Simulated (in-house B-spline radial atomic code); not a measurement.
System: the neptunium ion Np¹³⁺, configuration [Xe] 4f14 5d10 6s2. Level of theory: scalar-relativistic (spin-free one-electron X2C) TPSSh, spin-polarised, spherical fractional occupations, Fermi nucleus, basis-set limit. Computed with an in-house B-spline radial code. Radial functions and radii carry no picture-change correction.

```
Z = 93
electrons = 80.0
configuration = [Xe] 4f14 5d10 6s2
hamiltonian = x2c
method = tpssh
spin_polarised = True
nucleus = fermi
rms_radius = 5.743554869145866
mass_number = 237
atomic_mass = 237.04817164
speed_of_light = 137.035999084
```

Wanted: the radial probability densities P² of 6s and 5d.

5d: outer maximum at 0.767 bohr, ⟨r⟩ = 0.827 bohr, 2 nodes, eigenvalue −306.8 eV; 6s: outer maximum at 1.23 bohr, ⟨r⟩ = 1.26 bohr, 5 nodes, eigenvalue −229.1 eV.

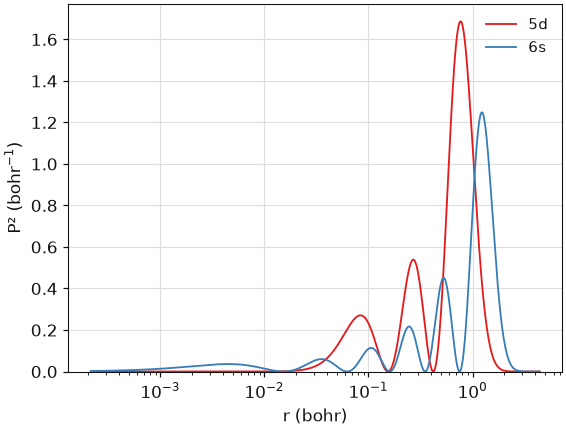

Timing: the run behind this took 0.6 s on one thread (processor not recorded).
